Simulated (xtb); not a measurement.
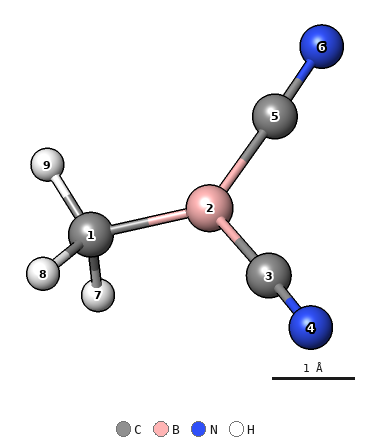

The starting structure (ball-and-stick view, seen at a tilt; atoms are numbered from 1 in the order of the input). Bond lengths as drawn: B–C 1.53 to 1.54 Å, C–H 1.09 to 1.10 Å and C–N 1.15 Å.

## Geometry relaxation of C3H3BN2 (part 1 of 3)

The run: geometry relaxation of C3H3BN2, SMILES CB(C#N)C#N. Method and program: GFN2-xTB (xtb 6.7.1 later snapshot).

The geometry comes from this level: PBE0-D4/def2-TZVP.

The input (mol.xyz):
```
9

C     -0.39400000    -0.58090000     0.98520000
B      0.16150000     0.15840000    -0.25100000
C      0.82800000    -0.59900000    -1.40410000
N      1.32740000    -1.19850000    -2.25230000
C      0.02220000     1.67630000    -0.40650000
N     -0.09480000     2.81970000    -0.49060000
H     -1.43390000    -0.84370000     0.73020000
H      0.11670000    -1.52130000     1.19410000
H     -0.44470000     0.04280000     1.87800000
```

File xtb.inp:
```
$chrg 0
$spin 0
$end
```

Run on 1 thread of Arm Neoverse V1, 24 GiB of memory available, shared host.

Run as:
```bash
xtb mol.xyz --opt vtight -I xtb.inp | tee run.log
```

What the program printed:
```
* xtb version 6.7.1
   ID    Z sym.   atoms
    1    6 C      1, 3, 5
    2    5 B      2
    3    7 N      4, 6
    4    1 H      7-9

           -------------------------------------------------
          |                Calculation Setup                |
           -------------------------------------------------

          program call               : xtb mol.xyz --opt vtight -I xtb.inp
          coordinate file            : mol.xyz
          omp threads                :                     1

           -------------------------------------------------
          |                 G F N 2 - x T B                 |
           -------------------------------------------------

      * Hamiltonian:
        H0-scaling (s, p, d)           1.850000    2.230000    2.230000
        zeta-weighting                 0.500000
      * Dispersion:
        s8                             2.700000
        a1                             0.520000
        a2                             5.000000
        s9                             5.000000
      * Repulsion:
        kExp                           1.500000    1.000000
        rExp                           1.000000
      * Coulomb:
        alpha                          2.000000
        third order                    shell-resolved
        anisotropic                    true
        a3                             3.000000
        a5                             4.000000
        cn-shift                       1.200000
        cn-exp                         4.000000
        max-rad                        5.000000

          ...................................................
          :                      SETUP                      :
          :.................................................:
          :  # basis functions                  27          :
          :  # atomic orbitals                  27          :
          :  # shells                           15          :
          :  # electrons                        28          :
          :  max. iterations                   250          :
          :  Hamiltonian                  GFN2-xTB          :
          :  restarted?                      false          :
          :  GBSA solvation                  false          :
          :  PC potential                    false          :
          :  electronic temp.          300.0000000     K    :
          :  accuracy                    1.0000000          :
          :  -> integral cutoff          0.2500000E+02      :
          :  -> integral neglect         0.1000000E-07      :
          :  -> SCF convergence          0.1000000E-05 Eh   :
          :  -> wf. convergence          0.1000000E-03 e    :
          :  Broyden damping             0.4000000          :
          :  net charge                          0          :
          :  unpaired electrons                  0          :
          ...................................................

 iter      E             dE          RMSdq      gap      omega  full diag
   1    -15.0602170 -0.150602E+02  0.102E+01    2.87       0.0  T
   2    -15.1010372 -0.408203E-01  0.727E+00    2.61       1.0  T
   3    -15.1332307 -0.321935E-01  0.451E+00    2.16       1.0  T
   4    -15.1942278 -0.609971E-01  0.130E+00    2.65       1.0  T
   5    -15.2093537 -0.151258E-01  0.334E-01    2.39       1.0  T
   6    -15.2087837  0.569986E-03  0.232E-01    2.47       1.0  T
   7    -15.2095724 -0.788680E-03  0.325E-02    2.40       1.0  T
   8    -15.2095716  0.709258E-06  0.247E-02    2.41       1.4  T
   9    -15.2095794 -0.777594E-05  0.446E-03    2.40       7.5  T
  10    -15.2095796 -0.170507E-06  0.166E-03    2.40      20.1  T
  11    -15.2095796 -0.143379E-07  0.663E-04    2.40      50.3  T
  12    -15.2095796 -0.212626E-09  0.328E-04    2.40     101.8  T

   *** convergence criteria satisfied after 12 iterations ***

         #    Occupation            Energy/Eh            Energy/eV
      -------------------------------------------------------------
         1        2.0000           -0.6577105             -17.8972
       ...           ...                  ...                  ...
         8        2.0000           -0.4986368             -13.5686
         9        2.0000           -0.4980239             -13.5519
        10        2.0000           -0.4969256             -13.5220
        11        2.0000           -0.4904248             -13.3451
        12        2.0000           -0.4751531             -12.9296
        13        2.0000           -0.4386436             -11.9361
        14        2.0000           -0.4273749             -11.6295 (HOMO)
        15                         -0.3390441              -9.2259 (LUMO)
        16                         -0.2403149              -6.5393
        17                         -0.2274627              -6.1896
        18                         -0.2206406              -6.0039
        19                         -0.1308878              -3.5616
       ...                                ...                  ...
        27                          1.0672273              29.0407
      -------------------------------------------------------------
                  HL-Gap            0.0883308 Eh            2.4036 eV
             Fermi-level           -0.3832095 Eh          -10.4277 eV

 SCC (total)                   0 d,  0 h,  0 min,  0.004 sec
 SCC setup                      ...        0 min,  0.000 sec (  1.448%)
 Dispersion                     ...        0 min,  0.000 sec (  1.762%)
 classical contributions        ...        0 min,  0.000 sec (  0.169%)
 integral evaluation            ...        0 min,  0.001 sec ( 11.651%)
 iterations                     ...        0 min,  0.002 sec ( 58.105%)
 molecular gradient             ...        0 min,  0.001 sec ( 25.011%)
 printout                       ...        0 min,  0.000 sec (  1.560%)

         :::::::::::::::::::::::::::::::::::::::::::::::::::::
         ::                     SUMMARY                     ::
         :::::::::::::::::::::::::::::::::::::::::::::::::::::
         :: total energy             -14.918448154758 Eh    ::
         :: gradient norm              0.026732263340 Eh/a0 ::
         :: HOMO-LUMO gap              2.403604461034 eV    ::
         ::.................................................::
         :: SCC energy               -15.209572320008 Eh    ::
         :: -> isotropic ES            0.031751041125 Eh    ::
         :: -> anisotropic ES          0.004004628560 Eh    ::
         :: -> anisotropic XC          0.035552498483 Eh    ::
         :: -> dispersion             -0.004585969223 Eh    ::
         :: repulsion energy           0.291124165250 Eh    ::
         :: add. restraining           0.000000000000 Eh    ::
         :: total charge              -0.000000000000 e     ::
         :::::::::::::::::::::::::::::::::::::::::::::::::::::

      -----------------------------------------------------------
     |                   =====================                   |
     |                        A N C O P T                        |
     |                   =====================                   |
     |               Approximate Normal Coordinate               |
     |                Rational Function Optimizer                |
      -----------------------------------------------------------

          ...................................................
          :                      SETUP                      :
          :.................................................:
          :   optimization level         verytight          :
          :   max. optcycles                   200          :
          :   ANC micro-cycles                  20          :
          :   degrees of freedom                21          :
          :.................................................:
          :   RF solver                   davidson          :
          :   write xtbopt.log                true          :
          :   linear?                        false          :
          :   energy convergence         0.1000000E-06 Eh   :
          :   grad. convergence          0.2000000E-03 Eh/α :
          :   maximum RF displ.          1.0000000          :
          :   Hlow (freq-cutoff)         0.1000000E-01      :
          :   Hmax (freq-cutoff)         5.0000000          :
          :   S6 in model hess.         20.0000000          :
          ...................................................

generating ANC from exact Hessian ...
Using Lindh-Hessian (1995)
 Shifting diagonal of input Hessian by    9.7399139545274616E-003
 Lowest  eigenvalues of input Hessian
    0.000000    0.000000    0.000000    0.000000    0.000000    0.000000
    0.010000    0.010406    0.018270    0.022305    0.023408    0.024690
    0.071650    0.088999    0.095193    0.128434    0.129415    0.235438
 Highest eigenvalues
    0.758301    1.027185    1.139325    1.168132    2.377501    2.421776

........................................................................
.............................. CYCLE    1 ..............................
........................................................................

 iter      E             dE          RMSdq      gap      omega  full diag
   1    -15.2095796 -0.152096E+02  0.730E-05    2.40       0.0  T
   2    -15.2095796 -0.387637E-10  0.522E-05    2.40     638.2  T
   3    -15.2095796 -0.260396E-10  0.208E-05    2.40    1600.1  T
     SCC iter.                  ...        0 min,  0.001 sec
     gradient                   ...        0 min,  0.001 sec
 * total energy  :   -14.9184482 Eh     change       -0.1211133E-08 Eh
   gradient norm :     0.0267323 Eh/α   predicted     0.0000000E+00 (-100.00%)
   displ. norm   :     0.0610808 α      lambda       -0.9252882E-03
   maximum displ.:     0.0330584 α      in ANC's #12, #6, #9, ...

........................................................................
.............................. CYCLE    2 ..............................
........................................................................

 iter      E             dE          RMSdq      gap      omega  full diag
   1    -15.2195254 -0.152195E+02  0.127E-01    2.38       0.0  T
   2    -15.2195312 -0.578395E-05  0.785E-02    2.39       1.0  T
   3    -15.2195255  0.565957E-05  0.294E-02    2.39       1.1  T
   4    -15.2195299 -0.441986E-05  0.158E-02    2.38       2.1  T
   5    -15.2195321 -0.217177E-05  0.264E-03    2.39      12.6  T
   6    -15.2195321  0.709734E-08  0.117E-03    2.39      28.5  T
   7    -15.2195321 -0.129818E-07  0.329E-04    2.39     101.3  T
   8    -15.2195321 -0.131202E-09  0.410E-05    2.39     813.0  T
     SCC iter.                  ...        0 min,  0.001 sec
     gradient                   ...        0 min,  0.001 sec
 * total energy  :   -14.9189672 Eh     change       -0.5190078E-03 Eh
   gradient norm :     0.0107182 Eh/α   predicted    -0.4643708E-03 ( -10.53%)
   displ. norm   :     0.0455809 α      lambda       -0.1347428E-03
   maximum displ.:     0.0381388 α      in ANC's #1, #4, #8, ...

........................................................................
.............................. CYCLE    3 ..............................
........................................................................

 iter      E             dE          RMSdq      gap      omega  full diag
   1    -15.2189193 -0.152189E+02  0.188E-01    2.37       0.0  T
   2    -15.2189235 -0.422690E-05  0.105E-01    2.38       1.0  T
   3    -15.2189228  0.765730E-06  0.180E-02    2.37       1.9  T
   4    -15.2189246 -0.181355E-05  0.877E-03    2.38       3.8  T
   5    -15.2189250 -0.399912E-06  0.349E-03    2.37       9.5  T
   6    -15.2189250 -0.243277E-07  0.975E-04    2.37      34.2  T
   7    -15.2189250 -0.766140E-08  0.408E-04    2.37      81.7  T
     SCC iter.                  ...        0 min,  0.001 sec
     gradient                   ...        0 min,  0.001 sec
 * total energy  :   -14.9189921 Eh     change       -0.2492460E-04 Eh
   gradient norm :     0.0041651 Eh/α   predicted    -0.6751293E-04 ( 170.87%)
   displ. norm   :     0.0653555 α      lambda       -0.1915131E-03
   maximum displ.:     0.0435602 α      in ANC's #6, #1, #4, ...

........................................................................
.............................. CYCLE    4 ..............................
........................................................................
```

Cost: the xtb run behind this (9 atoms in its input) took 0.06 s of wall time on one thread of Arm Neoverse V1. The machine was shared with other jobs, which can slow a run.
